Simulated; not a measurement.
# Molecular dynamics, with input and output: CH9PSn (part 1 of 4)

CH9PSn, computed with RKS PBE-D4/def2-SVP.

It belongs to a series of runs on one base structure; here: dynamics from the highest image of the converged band. Figures and captions count atoms from 1; the log counts them from 0 in places.

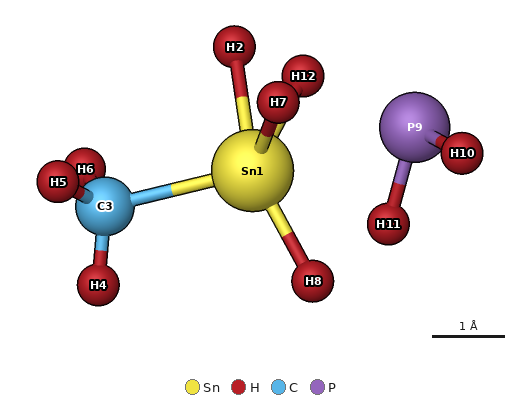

Figure 1. The input geometry (ball-and-stick view, seen at a tilt; atoms are numbered from 1 in the order of the input). Sticks mark near contacts. Bond lengths as drawn: C–H 1.11 Å, C–Sn 2.18 Å, H–P 1.44 Å and H–Sn 1.73 to 2.06 Å.

**Summary**

```csv
quantity,value
outcome,finished
mean temperature over the second half,1690 K
trajectory,"200 steps, 100 fs"
ensemble,nve
temperature in the input,300.0 K
time step,0.5 fs
potential energy (last step),−16292.4340 eV
mean-field energy (last step),−16292.2305 eV
largest force (length of the vector) (last step),1.592 eV/Å
hardware,"2 threads of Intel Xeon @ 2.50GHz (Skylake/Cascade Lake), 12 GiB of memory available, shared host"
wall time,6.1 min (CPU time 12 min)
peak memory,0.16 GiB
```

**Notes**

So short a trajectory is not equilibrated.

**Input file**
```yaml
crystal:
  periodic: [false, false, false]
  atoms:
    - { symbol: Sn, position_ang: [-0.316438, 0.149442, -0.37105] }
    - { symbol: H, position_ang: [-0.040033, 1.28593, 1.295355] }
    - { symbol: C, position_ang: [1.820138, -0.271401, -0.32094] }
    - { symbol: H, position_ang: [2.002257, -1.296405, -0.695833] }
    - { symbol: H, position_ang: [2.335132, 0.464723, -0.969066] }
    - { symbol: H, position_ang: [2.192694, -0.164778, 0.71434] }
    - { symbol: H, position_ang: [-0.921049, 1.553051, -1.175674] }
    - { symbol: H, position_ang: [-1.061787, -1.274877, -1.090945] }
    - { symbol: P, position_ang: [-2.330505, -0.403781, 1.848478] }
    - { symbol: H, position_ang: [-3.123344, -0.286164, 0.653063] }
    - { symbol: H, position_ang: [-1.83076, -1.717942, 1.54038] }
    - { symbol: H, position_ang: [-0.909705, 0.650103, 1.537592] }
basis:
  gaussian: { orbitals: def2-SVP }
hamiltonian:
  xc: pbe
  dispersion: d4
md:
  timestep: 0.5
  n_steps: 200
  ensemble: nve
  temperature: 300.0
  initial_velocities: maxwell_boltzmann
  seed: 7115
```

Run as:
```bash
dft run input.yaml --threads 2 --pin off --max-ram 3072MiB --backend cpu --events-out ev --progress --plain --runs-dir out
```

**The program's output**
```
Engine: dft, x86_64-unknown-linux-gnu
Functional definition: PBE
  parameter kappa = 0.804
  parameter beta = 0.06672455060314922
  exchange = pbe_x(kappa = kappa, mu = beta*pi^2/3)
  correlation = pbe_c(beta = beta)
1178 factors; their error is unknown
mean field evaluation 1: about -16282.1496 eV, gradient 5.4e1 eV
mean field evaluation 2: about -16265.9740 eV, gradient 8.2e1 eV
mean field evaluation 4: about -16289.6458 eV, gradient 8.3e0 eV
mean field evaluation 8: about -16289.9841 eV, gradient 1.3e-1 eV
mean field evaluation 16: about -16289.9619 eV, gradient 2.0e-4 eV
mean field -16289.96185219 eV, -598.6450563351 hartree, gradient 7.3e-5 eV, S^2 0.000000; 0 other end points of the search recorded, 0 dependent functions left out
the calculation of the forces begins
reference -16289.96189404 eV, -598.6450578732 hartree; 26, 26 occupied and 77, 77 virtual orbitals, 1178 factors
md step     0: t =     0.00 fs  T =   300.0 K  F+E_penalty+E_count = -16290.20753192 eV  E_kin = 0.387780 eV  conserved = -16289.81975192 eV  (27 SCF iters)
these checks for a lower state are left out or cut short: starts, cluster_reference, orbital_swaps, neighbouring_geometries, increment
1178 factors; their error is unknown
mean field -16289.95662281 eV, -598.6448641592 hartree, gradient 1.9e-5 eV, S^2 0.000000; 0 other end points of the search recorded, 0 dependent functions left out
the calculation of the forces begins
reference -16289.95666474 eV, -598.6448657001 hartree; 26, 26 occupied and 77, 77 virtual orbitals, 1178 factors
md step     1: t =     0.50 fs  T =   296.0 K  F+E_penalty+E_count = -16290.20227709 eV  E_kin = 0.382581 eV  conserved = -16289.81969657 eV  (29 SCF iters, 3 dispersion substeps)
[... from here on the SCF iterations and repeated set-up lines of each step are left out, up to the last step ...]
md step     2: t =     1.00 fs  T =   284.1 K  F+E_penalty+E_count = -16290.18681017 eV  E_kin = 0.367258 eV  conserved = -16289.81955250 eV  (29 SCF iters, 3 dispersion substeps)
md step     3: t =     1.50 fs  T =   266.2 K  F+E_penalty+E_count = -16290.16338695 eV  E_kin = 0.344038 eV  conserved = -16289.81934919 eV  (29 SCF iters, 3 dispersion substeps)
md step     4: t =     2.00 fs  T =   244.5 K  F+E_penalty+E_count = -16290.13520395 eV  E_kin = 0.316076 eV  conserved = -16289.81912784 eV  (29 SCF iters, 3 dispersion substeps)
md step     5: t =     2.50 fs  T =   221.9 K  F+E_penalty+E_count = -16290.10575651 eV  E_kin = 0.286827 eV  conserved = -16289.81892964 eV  (29 SCF iters, 3 dispersion substeps)
md step     6: t =     3.00 fs  T =   200.7 K  F+E_penalty+E_count = -16290.07818999 eV  E_kin = 0.259405 eV  conserved = -16289.81878507 eV  (29 SCF iters, 3 dispersion substeps)
md step     7: t =     3.50 fs  T =   182.7 K  F+E_penalty+E_count = -16290.05481514 eV  E_kin = 0.236107 eV  conserved = -16289.81870773 eV  (29 SCF iters, 3 dispersion substeps)
md step     8: t =     4.00 fs  T =   168.8 K  F+E_penalty+E_count = -16290.03689505 eV  E_kin = 0.218202 eV  conserved = -16289.81869255 eV  (29 SCF iters, 3 dispersion substeps)
md step     9: t =     4.50 fs  T =   159.4 K  F+E_penalty+E_count = -16290.02471803 eV  E_kin = 0.205997 eV  conserved = -16289.81872143 eV  (30 SCF iters, 3 dispersion substeps)
md step    10: t =     5.00 fs  T =   154.0 K  F+E_penalty+E_count = -16290.01787476 eV  E_kin = 0.199104 eV  conserved = -16289.81877111 eV  (30 SCF iters, 3 dispersion substeps)
md step    11: t =     5.50 fs  T =   152.2 K  F+E_penalty+E_count = -16290.01561817 eV  E_kin = 0.196798 eV  conserved = -16289.81882044 eV  (30 SCF iters, 3 dispersion substeps)
md step    12: t =     6.00 fs  T =   153.4 K  F+E_penalty+E_count = -16290.01719169 eV  E_kin = 0.198336 eV  conserved = -16289.81885520 eV  (30 SCF iters, 3 dispersion substeps)
md step    13: t =     6.50 fs  T =   157.2 K  F+E_penalty+E_count = -16290.02205047 eV  E_kin = 0.203181 eV  conserved = -16289.81886964 eV  (29 SCF iters, 3 dispersion substeps)
md step    14: t =     7.00 fs  T =   163.3 K  F+E_penalty+E_count = -16290.02994896 eV  E_kin = 0.211083 eV  conserved = -16289.81886603 eV  (29 SCF iters, 3 dispersion substeps)
md step    15: t =     7.50 fs  T =   171.8 K  F+E_penalty+E_count = -16290.04090838 eV  E_kin = 0.222057 eV  conserved = -16289.81885110 eV  (29 SCF iters, 3 dispersion substeps)
md step    16: t =     8.00 fs  T =   182.8 K  F+E_penalty+E_count = -16290.05511253 eV  E_kin = 0.236280 eV  conserved = -16289.81883288 eV  (29 SCF iters, 3 dispersion substeps)
md step    17: t =     8.50 fs  T =   196.5 K  F+E_penalty+E_count = -16290.07278603 eV  E_kin = 0.253969 eV  conserved = -16289.81881717 eV  (29 SCF iters, 3 dispersion substeps)
md step    18: t =     9.00 fs  T =   213.0 K  F+E_penalty+E_count = -16290.09410085 eV  E_kin = 0.275292 eV  conserved = -16289.81880849 eV  (28 SCF iters, 3 dispersion substeps)
md step    19: t =     9.50 fs  T =   232.3 K  F+E_penalty+E_count = -16290.11912066 eV  E_kin = 0.300310 eV  conserved = -16289.81881058 eV  (29 SCF iters, 3 dispersion substeps)
md step    20: t =    10.00 fs  T =   254.5 K  F+E_penalty+E_count = -16290.14780410 eV  E_kin = 0.328973 eV  conserved = -16289.81883073 eV  (28 SCF iters, 3 dispersion substeps)
md step    21: t =    10.50 fs  T =   279.5 K  F+E_penalty+E_count = -16290.18011735 eV  E_kin = 0.361235 eV  conserved = -16289.81888262 eV  (28 SCF iters, 3 dispersion substeps)
md step    22: t =    11.00 fs  T =   307.2 K  F+E_penalty+E_count = -16290.21608458 eV  E_kin = 0.397084 eV  conserved = -16289.81900013 eV  (28 SCF iters, 3 dispersion substeps)
md step    23: t =    11.50 fs  T =   337.1 K  F+E_penalty+E_count = -16290.25501893 eV  E_kin = 0.435797 eV  conserved = -16289.81922206 eV  (28 SCF iters, 3 dispersion substeps)
md step    24: t =    12.00 fs  T =   367.5 K  F+E_penalty+E_count = -16290.29460832 eV  E_kin = 0.475090 eV  conserved = -16289.81951825 eV  (28 SCF iters, 3 dispersion substeps)
md step    25: t =    12.50 fs  T =   396.2 K  F+E_penalty+E_count = -16290.33183123 eV  E_kin = 0.512106 eV  conserved = -16289.81972502 eV  (28 SCF iters, 3 dispersion substeps)
md step    26: t =    13.00 fs  T =   422.5 K  F+E_penalty+E_count = -16290.36567405 eV  E_kin = 0.546118 eV  conserved = -16289.81955633 eV  (29 SCF iters, 3 dispersion substeps)
md step    27: t =    13.50 fs  T =   450.3 K  F+E_penalty+E_count = -16290.40091739 eV  E_kin = 0.582068 eV  conserved = -16289.81884905 eV  (29 SCF iters, 3 dispersion substeps)
md step    28: t =    14.00 fs  T =   488.6 K  F+E_penalty+E_count = -16290.44961550 eV  E_kin = 0.631629 eV  conserved = -16289.81798661 eV  (29 SCF iters, 3 dispersion substeps)
md step    29: t =    14.50 fs  T =   547.0 K  F+E_penalty+E_count = -16290.52485495 eV  E_kin = 0.707024 eV  conserved = -16289.81783074 eV  (29 SCF iters, 3 dispersion substeps)
md step    30: t =    15.00 fs  T =   626.6 K  F+E_penalty+E_count = -16290.62864968 eV  E_kin = 0.809882 eV  conserved = -16289.81876748 eV  (28 SCF iters, 3 dispersion substeps)
md step    31: t =    15.50 fs  T =   717.0 K  F+E_penalty+E_count = -16290.74691556 eV  E_kin = 0.926782 eV  conserved = -16289.82013310 eV  (28 SCF iters, 3 dispersion substeps)
md step    32: t =    16.00 fs  T =   803.0 K  F+E_penalty+E_count = -16290.85889775 eV  E_kin = 1.037901 eV  conserved = -16289.82099719 eV  (29 SCF iters, 3 dispersion substeps)
md step    33: t =    16.50 fs  T =   874.0 K  F+E_penalty+E_count = -16290.95080045 eV  E_kin = 1.129756 eV  conserved = -16289.82104424 eV  (29 SCF iters, 3 dispersion substeps)
md step    34: t =    17.00 fs  T =   929.0 K  F+E_penalty+E_count = -16291.02138673 eV  E_kin = 1.200844 eV  conserved = -16289.82054254 eV  (28 SCF iters, 3 dispersion substeps)
md step    35: t =    17.50 fs  T =   973.7 K  F+E_penalty+E_count = -16291.07858127 eV  E_kin = 1.258639 eV  conserved = -16289.81994230 eV  (28 SCF iters, 3 dispersion substeps)
md step    36: t =    18.00 fs  T =  1014.7 K  F+E_penalty+E_count = -16291.13107422 eV  E_kin = 1.311649 eV  conserved = -16289.81942544 eV  (28 SCF iters, 3 dispersion substeps)
md step    37: t =    18.50 fs  T =  1057.2 K  F+E_penalty+E_count = -16291.18558949 eV  E_kin = 1.366566 eV  conserved = -16289.81902309 eV  (27 SCF iters, 3 dispersion substeps)
md step    38: t =    19.00 fs  T =  1105.7 K  F+E_penalty+E_count = -16291.24813544 eV  E_kin = 1.429243 eV  conserved = -16289.81889284 eV  (28 SCF iters, 3 dispersion substeps)
md step    39: t =    19.50 fs  T =  1161.5 K  F+E_penalty+E_count = -16291.32035965 eV  E_kin = 1.501305 eV  conserved = -16289.81905484 eV  (27 SCF iters, 3 dispersion substeps)
md step    40: t =    20.00 fs  T =  1222.3 K  F+E_penalty+E_count = -16291.39933217 eV  E_kin = 1.579886 eV  conserved = -16289.81944579 eV  (27 SCF iters, 3 dispersion substeps)
md step    41: t =    20.50 fs  T =  1284.4 K  F+E_penalty+E_count = -16291.48026445 eV  E_kin = 1.660181 eV  conserved = -16289.82008321 eV  (28 SCF iters, 3 dispersion substeps)
md step    42: t =    21.00 fs  T =  1341.4 K  F+E_penalty+E_count = -16291.55488786 eV  E_kin = 1.733840 eV  conserved = -16289.82104824 eV  (27 SCF iters, 3 dispersion substeps)
md step    43: t =    21.50 fs  T =  1382.2 K  F+E_penalty+E_count = -16291.60846944 eV  E_kin = 1.786648 eV  conserved = -16289.82182123 eV  (28 SCF iters, 3 dispersion substeps)
md step    44: t =    22.00 fs  T =  1399.1 K  F+E_penalty+E_count = -16291.63005744 eV  E_kin = 1.808513 eV  conserved = -16289.82154448 eV  (27 SCF iters, 3 dispersion substeps)
md step    45: t =    22.50 fs  T =  1397.2 K  F+E_penalty+E_count = -16291.62588525 eV  E_kin = 1.806060 eV  conserved = -16289.81982507 eV  (28 SCF iters, 3 dispersion substeps)
md step    46: t =    23.00 fs  T =  1396.5 K  F+E_penalty+E_count = -16291.62300486 eV  E_kin = 1.805163 eV  conserved = -16289.81784148 eV  (28 SCF iters, 3 dispersion substeps)
md step    47: t =    23.50 fs  T =  1418.0 K  F+E_penalty+E_count = -16291.65063256 eV  E_kin = 1.832952 eV  conserved = -16289.81768063 eV  (28 SCF iters, 3 dispersion substeps)
md step    48: t =    24.00 fs  T =  1463.3 K  F+E_penalty+E_count = -16291.71099097 eV  E_kin = 1.891480 eV  conserved = -16289.81951091 eV  (28 SCF iters, 3 dispersion substeps)
md step    49: t =    24.50 fs  T =  1513.0 K  F+E_penalty+E_count = -16291.77703736 eV  E_kin = 1.955706 eV  conserved = -16289.82133106 eV  (28 SCF iters, 3 dispersion substeps)
md step    50: t =    25.00 fs  T =  1546.1 K  F+E_penalty+E_count = -16291.82028589 eV  E_kin = 1.998517 eV  conserved = -16289.82176856 eV  (28 SCF iters, 3 dispersion substeps)
md step    51: t =    25.50 fs  T =  1555.8 K  F+E_penalty+E_count = -16291.83203220 eV  E_kin = 2.010967 eV  conserved = -16289.82106484 eV  (28 SCF iters, 3 dispersion substeps)
md step    52: t =    26.00 fs  T =  1548.7 K  F+E_penalty+E_count = -16291.82195447 eV  E_kin = 2.001900 eV  conserved = -16289.82005398 eV  (28 SCF iters, 3 dispersion substeps)
md step    53: t =    26.50 fs  T =  1536.5 K  F+E_penalty+E_count = -16291.80536745 eV  E_kin = 1.986049 eV  conserved = -16289.81931838 eV  (28 SCF iters, 3 dispersion substeps)
md step    54: t =    27.00 fs  T =  1526.8 K  F+E_penalty+E_count = -16291.79240651 eV  E_kin = 1.973558 eV  conserved = -16289.81884852 eV  (28 SCF iters, 3 dispersion substeps)
md step    55: t =    27.50 fs  T =  1524.4 K  F+E_penalty+E_count = -16291.78909818 eV  E_kin = 1.970449 eV  conserved = -16289.81864876 eV  (27 SCF iters, 3 dispersion substeps)
md step    56: t =    28.00 fs  T =  1531.5 K  F+E_penalty+E_count = -16291.79844871 eV  E_kin = 1.979652 eV  conserved = -16289.81879696 eV  (28 SCF iters, 3 dispersion substeps)
md step    57: t =    28.50 fs  T =  1547.0 K  F+E_penalty+E_count = -16291.81889402 eV  E_kin = 1.999624 eV  conserved = -16289.81927046 eV  (28 SCF iters, 3 dispersion substeps)
md step    58: t =    29.00 fs  T =  1566.1 K  F+E_penalty+E_count = -16291.84448074 eV  E_kin = 2.024298 eV  conserved = -16289.82018291 eV  (28 SCF iters, 3 dispersion substeps)
md step    59: t =    29.50 fs  T =  1578.4 K  F+E_penalty+E_count = -16291.86156379 eV  E_kin = 2.040301 eV  conserved = -16289.82126323 eV  (28 SCF iters, 3 dispersion substeps)
md step    60: t =    30.00 fs  T =  1572.3 K  F+E_penalty+E_count = -16291.85396276 eV  E_kin = 2.032297 eV  conserved = -16289.82166589 eV  (28 SCF iters, 3 dispersion substeps)
md step    61: t =    30.50 fs  T =  1544.9 K  F+E_penalty+E_count = -16291.81750681 eV  E_kin = 1.996957 eV  conserved = -16289.82055008 eV  (28 SCF iters, 3 dispersion substeps)
md step    62: t =    31.00 fs  T =  1510.8 K  F+E_penalty+E_count = -16291.77117295 eV  E_kin = 1.952883 eV  conserved = -16289.81828984 eV  (27 SCF iters, 3 dispersion substeps)
md step    63: t =    31.50 fs  T =  1494.7 K  F+E_penalty+E_count = -16291.74913683 eV  E_kin = 1.932086 eV  conserved = -16289.81705090 eV  (28 SCF iters, 3 dispersion substeps)
md step    64: t =    32.00 fs  T =  1509.4 K  F+E_penalty+E_count = -16291.76938791 eV  E_kin = 1.951091 eV  conserved = -16289.81829703 eV  (28 SCF iters, 3 dispersion substeps)
md step    65: t =    32.50 fs  T =  1542.1 K  F+E_penalty+E_count = -16291.81381623 eV  E_kin = 1.993292 eV  conserved = -16289.82052408 eV  (28 SCF iters, 3 dispersion substeps)
md step    66: t =    33.00 fs  T =  1568.3 K  F+E_penalty+E_count = -16291.84870609 eV  E_kin = 2.027134 eV  conserved = -16289.82157240 eV  (28 SCF iters, 3 dispersion substeps)
md step    67: t =    33.50 fs  T =  1574.3 K  F+E_penalty+E_count = -16291.85605798 eV  E_kin = 2.034966 eV  conserved = -16289.82109161 eV  (28 SCF iters, 3 dispersion substeps)
md step    68: t =    34.00 fs  T =  1563.6 K  F+E_penalty+E_count = -16291.84109438 eV  E_kin = 2.021160 eV  conserved = -16289.81993398 eV  (29 SCF iters, 3 dispersion substeps)
md step    69: t =    34.50 fs  T =  1548.7 K  F+E_penalty+E_count = -16291.82079988 eV  E_kin = 2.001870 eV  conserved = -16289.81892945 eV  (29 SCF iters, 3 dispersion substeps)
md step    70: t =    35.00 fs  T =  1540.9 K  F+E_penalty+E_count = -16291.81015786 eV  E_kin = 1.991775 eV  conserved = -16289.81838271 eV  (28 SCF iters, 3 dispersion substeps)
md step    71: t =    35.50 fs  T =  1546.2 K  F+E_penalty+E_count = -16291.81688228 eV  E_kin = 1.998596 eV  conserved = -16289.81828651 eV  (29 SCF iters, 3 dispersion substeps)
md step    72: t =    36.00 fs  T =  1565.6 K  F+E_penalty+E_count = -16291.84232879 eV  E_kin = 2.023679 eV  conserved = -16289.81864945 eV  (28 SCF iters, 3 dispersion substeps)
md step    73: t =    36.50 fs  T =  1595.1 K  F+E_penalty+E_count = -16291.88127570 eV  E_kin = 2.061860 eV  conserved = -16289.81941530 eV  (28 SCF iters, 3 dispersion substeps)
md step    74: t =    37.00 fs  T =  1626.2 K  F+E_penalty+E_count = -16291.92259463 eV  E_kin = 2.102053 eV  conserved = -16289.82054121 eV  (29 SCF iters, 3 dispersion substeps)
md step    75: t =    37.50 fs  T =  1646.0 K  F+E_penalty+E_count = -16291.94928453 eV  E_kin = 2.127603 eV  conserved = -16289.82168113 eV  (29 SCF iters, 3 dispersion substeps)
md step    76: t =    38.00 fs  T =  1642.2 K  F+E_penalty+E_count = -16291.94469734 eV  E_kin = 2.122683 eV  conserved = -16289.82201411 eV  (28 SCF iters, 3 dispersion substeps)
md step    77: t =    38.50 fs  T =  1613.3 K  F+E_penalty+E_count = -16291.90605835 eV  E_kin = 2.085336 eV  conserved = -16289.82072261 eV  (28 SCF iters, 3 dispersion substeps)
md step    78: t =    39.00 fs  T =  1575.9 K  F+E_penalty+E_count = -16291.85523366 eV  E_kin = 2.037000 eV  conserved = -16289.81823400 eV  (28 SCF iters, 3 dispersion substeps)
md step    79: t =    39.50 fs  T =  1557.5 K  F+E_penalty+E_count = -16291.83001976 eV  E_kin = 2.013211 eV  conserved = -16289.81680827 eV  (28 SCF iters, 3 dispersion substeps)
md step    80: t =    40.00 fs  T =  1573.1 K  F+E_penalty+E_count = -16291.85135055 eV  E_kin = 2.033363 eV  conserved = -16289.81798784 eV  (28 SCF iters, 3 dispersion substeps)
md step    81: t =    40.50 fs  T =  1610.7 K  F+E_penalty+E_count = -16291.90222075 eV  E_kin = 2.081953 eV  conserved = -16289.82026748 eV  (28 SCF iters, 3 dispersion substeps)
md step    82: t =    41.00 fs  T =  1645.3 K  F+E_penalty+E_count = -16291.94814103 eV  E_kin = 2.126699 eV  conserved = -16289.82144226 eV  (28 SCF iters, 3 dispersion substeps)
md step    83: t =    41.50 fs  T =  1661.8 K  F+E_penalty+E_count = -16291.96910539 eV  E_kin = 2.147986 eV  conserved = -16289.82111945 eV  (27 SCF iters, 3 dispersion substeps)
md step    84: t =    42.00 fs  T =  1661.5 K  F+E_penalty+E_count = -16291.96772951 eV  E_kin = 2.147628 eV  conserved = -16289.82010117 eV  (28 SCF iters, 3 dispersion substeps)
md step    85: t =    42.50 fs  T =  1655.2 K  F+E_penalty+E_count = -16291.95862634 eV  E_kin = 2.139475 eV  conserved = -16289.81915124 eV  (28 SCF iters, 3 dispersion substeps)
md step    86: t =    43.00 fs  T =  1653.7 K  F+E_penalty+E_count = -16291.95608831 eV  E_kin = 2.137514 eV  conserved = -16289.81857444 eV  (28 SCF iters, 3 dispersion substeps)
md step    87: t =    43.50 fs  T =  1663.6 K  F+E_penalty+E_count = -16291.96872006 eV  E_kin = 2.150315 eV  conserved = -16289.81840472 eV  (29 SCF iters, 3 dispersion substeps)
md step    88: t =    44.00 fs  T =  1686.8 K  F+E_penalty+E_count = -16291.99907866 eV  E_kin = 2.180412 eV  conserved = -16289.81866687 eV  (29 SCF iters, 3 dispersion substeps)
md step    89: t =    44.50 fs  T =  1720.5 K  F+E_penalty+E_count = -16292.04322066 eV  E_kin = 2.223856 eV  conserved = -16289.81936493 eV  (29 SCF iters, 3 dispersion substeps)
md step    90: t =    45.00 fs  T =  1756.2 K  F+E_penalty+E_count = -16292.09055678 eV  E_kin = 2.270101 eV  conserved = -16289.82045608 eV  (29 SCF iters, 3 dispersion substeps)
md step    91: t =    45.50 fs  T =  1781.7 K  F+E_penalty+E_count = -16292.12452112 eV  E_kin = 2.302982 eV  conserved = -16289.82153878 eV  (28 SCF iters, 3 dispersion substeps)
md step    92: t =    46.00 fs  T =  1785.5 K  F+E_penalty+E_count = -16292.12970787 eV  E_kin = 2.307944 eV  conserved = -16289.82176376 eV  (28 SCF iters, 3 dispersion substeps)
md step    93: t =    46.50 fs  T =  1767.6 K  F+E_penalty+E_count = -16292.10513309 eV  E_kin = 2.284743 eV  conserved = -16289.82038965 eV  (28 SCF iters, 3 dispersion substeps)
md step    94: t =    47.00 fs  T =  1744.9 K  F+E_penalty+E_count = -16292.07353676 eV  E_kin = 2.255416 eV  conserved = -16289.81812042 eV  (28 SCF iters, 3 dispersion substeps)
md step    95: t =    47.50 fs  T =  1741.9 K  F+E_penalty+E_count = -16292.06889476 eV  E_kin = 2.251594 eV  conserved = -16289.81730089 eV  (28 SCF iters, 3 dispersion substeps)
md step    96: t =    48.00 fs  T =  1767.0 K  F+E_penalty+E_count = -16292.10302843 eV  E_kin = 2.284073 eV  conserved = -16289.81895520 eV  (27 SCF iters, 3 dispersion substeps)
```
